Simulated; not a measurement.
# FGaH5N: two geometries relaxed

Are the two ends of the reaction (ligand exchange) separate minima, and which lies lower? Each is relaxed from a guess. Meant to form: Ga1–F7, H8–N2; to break: Ga1–N2, H8–F7. The start is a guess near the saddle point, from which both ends are pulled out.

Method: RKS PBE-D4/def2-SVP.

## 1. The structure to begin with

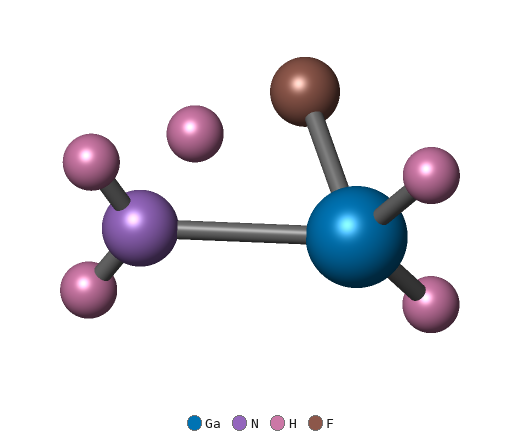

Start, viewed from a free direction; gallium blue, nitrogen purple, hydrogen pink, fluorine brown.

Structure file:

```xyz
8

Ga    0.0000    0.0000    0.0000
N     0.0000    0.0000    2.2800
H    -0.8770   -0.2713    2.8100
H     0.8770    0.2713    2.8100
H     1.3596    0.0000   -0.7850
H    -1.3596    0.0000   -0.7850
F    -0.2501    1.8814    0.6306
H    -0.1688    1.2696    1.7609
```

## 2. Pulling towards end A

Springs on the bonds that form and break draw the guess towards this end; the thresholds are loose.

File input.yaml:

```yaml
crystal:
  periodic: [false, false, false]
  atoms:
    - { symbol: Ga, position_ang: [0.0, 0.0, 0.0] }
    - { symbol: "N", position_ang: [0.0, 0.0, 2.28] }
    - { symbol: H, position_ang: [-0.877, -0.2713, 2.81] }
    - { symbol: H, position_ang: [0.877, 0.2713, 2.81] }
    - { symbol: H, position_ang: [1.3596, 0.0, -0.785] }
    - { symbol: H, position_ang: [-1.3596, 0.0, -0.785] }
    - { symbol: F, position_ang: [-0.2501, 1.8814, 0.6306] }
    - { symbol: H, position_ang: [-0.1688, 1.2696, 1.7609] }
basis:
  gaussian: { orbitals: def2-SVP }
hamiltonian:
  xc: pbe
  dispersion: d4
relax:
  f_tol: 0.15
  max_steps: 25
  restrain:
    - { distance: [0, 6], at: 2.9, k: 30.0 }
    - { distance: [7, 1], at: 2.26, k: 30.0 }
    - { distance: [0, 1], at: 1.93, k: 30.0 }
    - { distance: [7, 6], at: 0.92, k: 30.0 }
```

Started as:

```console
dft run input.yaml --threads 2 --pin off --max-ram 3072MiB --backend cpu --events-out ev --progress --plain --runs-dir out
```

Standard output, cut to the lines that bear on the results:

```text
Warning: RAYON_NUM_THREADS=2 ignored (pool sized by the plan → 2); use --threads N
[...]
Functional definition: PBE
[...]
965 factors; their error is unknown
[...]
mean field -56643.77771102 eV, -2081.6204363484 hartree, gradient 2.6e-5 eV, S^2 0.000000; 0 other end points of the search recorded, 0 dependent functions left out
[...]
reference -56643.77775061 eV, -2081.6204378032 hartree; 26, 26 occupied and 59, 59 virtual orbitals, 965 factors
relax step   1: F+E_penalty+E_count = -56643.88892234 eV  Δ(F+E_penalty+E_count) = +0.000e0 eV  max|allowed force component| = 2.634e0 eV/Å  E_restraint = 27.58180119 eV  max|allowed force component, restraints' pulls added| = 2.758e1 eV/Å  Δτ_max = 0.0000 Å  (27 SCF iters, accepted)
[...]
relax step   7: F+E_penalty+E_count = -56644.11628889 eV  Δ(F+E_penalty+E_count) = -1.269e-2 eV  max|allowed force component| = 1.312e0 eV/Å  E_restraint = 0.01792539 eV  max|allowed force component, restraints' pulls added| = 4.877e-1 eV/Å  Δτ_max = 0.0635 Å  (27 SCF iters, accepted)
[...]
relax step   8: F+E_penalty+E_count = -56644.13536805 eV  Δ(F+E_penalty+E_count) = -1.908e-2 eV  max|allowed force component| = 8.463e-1 eV/Å  E_restraint = 0.02027119 eV  max|allowed force component, restraints' pulls added| = 1.244e-1 eV/Å  Δτ_max = 0.0713 Å  (27 SCF iters, accepted)
  distance Ga 0 - F 6 = 2.8939 Å
  distance H 7 - N 1 = 2.2421 Å
  distance Ga 0 - N 1 = 1.9038 Å
  distance H 7 - F 6 = 0.9376 Å
965 factors; their error is unknown
mean field -56644.02706846 eV, -2081.6296000655 hartree, gradient 1.1e-5 eV, S^2 0.000000; 1 other end points of the search recorded, 0 dependent functions left out
[...]
reference -56644.02710761 eV, -2081.6296015042 hartree; 26, 26 occupied and 59, 59 virtual orbitals, 965 factors
Total energy: -56644.13540720 eV, -2081.6335814405 hartree
Atom 0 at     0.014371    -0.198866     0.148205 Å, force    -0.023568     0.237540     0.846277 eV/Å
Atom 1 at     0.005770    -0.117484     2.050278 Å, force    -0.038536     0.362597    -0.816320 eV/Å
Atom 2 at    -0.801967    -0.443507     2.588123 Å, force    -0.021814     0.000873    -0.022203 eV/Å
Atom 3 at     0.866119    -0.256156     2.587481 Å, force     0.020748     0.007969    -0.021040 eV/Å
Atom 4 at     1.432829    -0.083601    -0.503687 Å, force     0.034480     0.005045    -0.012626 eV/Å
Atom 5 at    -1.393923    -0.408346    -0.501360 Å, force    -0.039743    -0.001582    -0.016313 eV/Å
Atom 6 at    -0.303278     2.603387     0.797153 Å, force    -0.012957     0.107282    -0.495553 eV/Å
Atom 7 at    -0.238819     2.055573     1.555307 Å, force     0.081389    -0.719725     0.537777 eV/Å
Dipole moment:     0.041053    -0.355338     0.418694 e Å
```

Run time: 11 s. Hardware: 2 threads of Arm Neoverse V1, shared host; peak memory 0.12 GiB.

Relaxation path:

```tsv
step	energy from step 1 (eV)	largest force component (eV/Å)
1	0.0000	2.6336
2	0.4248	1.7891
3	0.5573	1.6457
4	0.3605	1.5078
5	-0.0843	1.0155
6	-0.2147	1.2112
7	-0.2274	1.3116
8	-0.2464	0.8463
```

Step 1 is the start. Energies and forces in the table leave out the springs, which the log lists apart; the run stops on the force with the springs' pull added.

After: Bond lengths: Ga1–N2 1.904 Å, N2–H3 1.024 Å, N2–H4 1.024 Å, Ga1–H5 1.565 Å, Ga1–H6 1.565 Å, F7–H8 0.938 Å. Angles: Ga1–N2–H3 121.0°, Ga1–N2–H4 121.0°, H3–N2–H4 110.1°, N2–Ga1–H5 114.6°, N2–Ga1–H6 114.6°, H5–Ga1–H6 130.7°.

Pairs that crossed the distance rule for bonds on the way: came closer F7–H8; moved apart Ga1–F7.

## 3. Relaxing end A

It starts where the restrained run ended.

File input.yaml:

```yaml
crystal:
  periodic: [false, false, false]
  atoms:
    - { symbol: Ga, position_ang: [0.014371, -0.198866, 0.148205] }
    - { symbol: "N", position_ang: [0.00577, -0.117484, 2.050278] }
    - { symbol: H, position_ang: [-0.801967, -0.443507, 2.588123] }
    - { symbol: H, position_ang: [0.866119, -0.256156, 2.587481] }
    - { symbol: H, position_ang: [1.432829, -0.083601, -0.503687] }
    - { symbol: H, position_ang: [-1.393923, -0.408346, -0.50136] }
    - { symbol: F, position_ang: [-0.303278, 2.603387, 0.797153] }
    - { symbol: H, position_ang: [-0.238819, 2.055573, 1.555307] }
basis:
  gaussian: { orbitals: def2-SVP }
hamiltonian:
  xc: pbe
  dispersion: d4
relax:
  f_tol: 0.03
  max_steps: 50
```

Started as:

```console
dft run input.yaml --threads 2 --pin off --max-ram 3072MiB --backend cpu --events-out ev --progress --plain --runs-dir out
```

Standard output, cut to the lines that bear on the results:

```text
Warning: RAYON_NUM_THREADS=2 ignored (pool sized by the plan → 2); use --threads N
[...]
[... 1 set-up line as earlier in the session ...]
[...]
965 factors; their error is unknown
[...]
mean field -56644.02707158 eV, -2081.6296001799 hartree, gradient 4.1e-5 eV, S^2 0.000000; 0 other end points of the search recorded, 0 dependent functions left out
[...]
reference -56644.02710912 eV, -2081.6296015597 hartree; 26, 26 occupied and 59, 59 virtual orbitals, 965 factors
relax step   1: F+E_penalty+E_count = -56644.13537116 eV  Δ(F+E_penalty+E_count) = +0.000e0 eV  max|allowed force component| = 8.464e-1 eV/Å  Δτ_max = 0.0000 Å  (26 SCF iters, accepted)
[...]
relax step   4: F+E_penalty+E_count = -56644.59992839 eV  Δ(F+E_penalty+E_count) = -8.899e-2 eV  max|allowed force component| = 1.350e0 eV/Å  Δτ_max = 0.1904 Å  (35 SCF iters, accepted)
[...]
reference -56645.38542229 eV, -2081.6795186481 hartree; 26, 26 occupied and 59, 59 virtual orbitals, 965 factors
Total energy: -56645.49935786 eV, -2081.6837057029 hartree
Atom 0 at    -0.049601     0.362772    -0.043891 Å, force     0.002108     0.014041    -0.000191 eV/Å
Atom 1 at    -0.029876     0.204309     2.101094 Å, force    -0.003807     0.008432    -0.000697 eV/Å
Atom 2 at    -0.814425    -0.296360     2.537818 Å, force     0.004183    -0.001597    -0.000097 eV/Å
Atom 3 at     0.845692    -0.110997     2.537904 Å, force    -0.002288    -0.001347    -0.000025 eV/Å
Atom 4 at     1.425277    -0.025618    -0.459983 Å, force     0.002644    -0.004170     0.003559 eV/Å
Atom 5 at    -1.399472    -0.348040    -0.457339 Å, force    -0.004957    -0.006256     0.002423 eV/Å
Atom 6 at    -0.253355     2.150003     0.220476 Å, force    -0.000065     0.001430    -0.002345 eV/Å
Atom 7 at    -0.143138     1.214930     2.285422 Å, force     0.002181    -0.010533    -0.002627 eV/Å
Dipole moment:     0.054907    -0.477117     0.976840 e Å
```

It took 20 s on 2 threads of Arm Neoverse V1, shared host; peak memory 0.11 GiB.

Step by step:

```tsv
step	energy from step 1 (eV)	largest force component (eV/Å)
1	0.0000	0.8464
2	-0.1887	0.7893
3	-0.3756	0.5574
4	-0.4646	1.3500
5	-0.6115	1.0668
6	-0.9332	1.2415
7	-0.9448	6.1167
8	-1.1589	0.7065
9	-1.3235	0.5434
10x	-1.3051	0.7233
11	-1.3581	0.1715
12	-1.3623	0.2203
13	-1.3637	0.0882
14	-1.3639	0.0140
```

Step 1 is the start. 1 step was tried and not accepted (10; marked x where the table lists them).

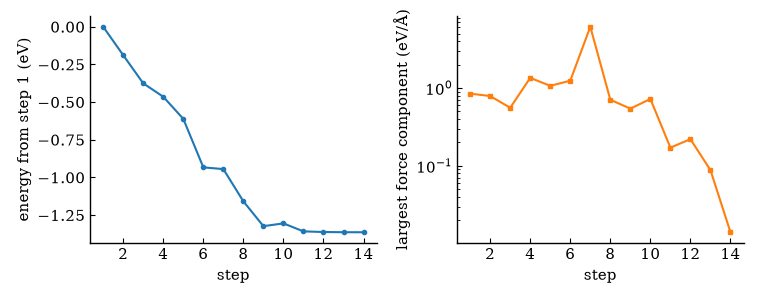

How energy and force went from step to step.

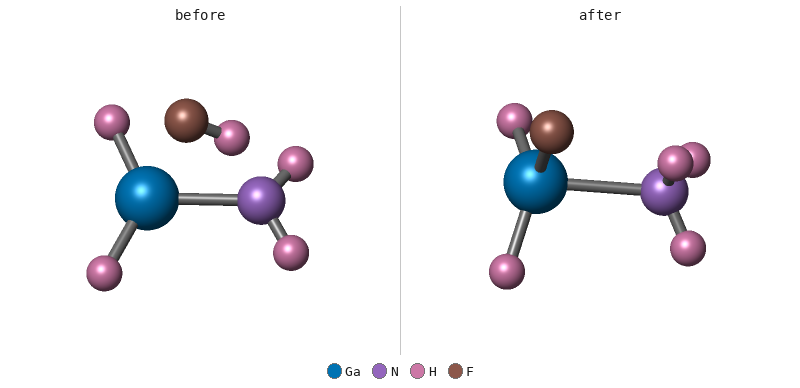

The structure before (left) and after (right), drawn at the same scale.

After: Bond lengths: Ga1–N2 2.151 Å, N2–H3 1.028 Å, N2–H4 1.028 Å, Ga1–H5 1.581 Å, Ga1–H6 1.581 Å, Ga1–F7 1.818 Å, N2–H8 1.034 Å. Angles: Ga1–N2–H3 116.9°, Ga1–N2–H4 117.0°, Ga1–N2–H8 96.0°, H3–N2–H4 108.7°, H3–N2–H8 108.5°, H4–N2–H8 108.5°, N2–Ga1–H5 103.6°, N2–Ga1–H6 103.6°, N2–Ga1–F7 85.9°, H5–Ga1–H6 128.1°, H5–Ga1–F7 112.6°, H6–Ga1–F7 112.6°.

Pairs that crossed the distance rule for bonds on the way: came closer Ga1–F7, N2–H8; moved apart F7–H8.

[end of part 1 of 2]
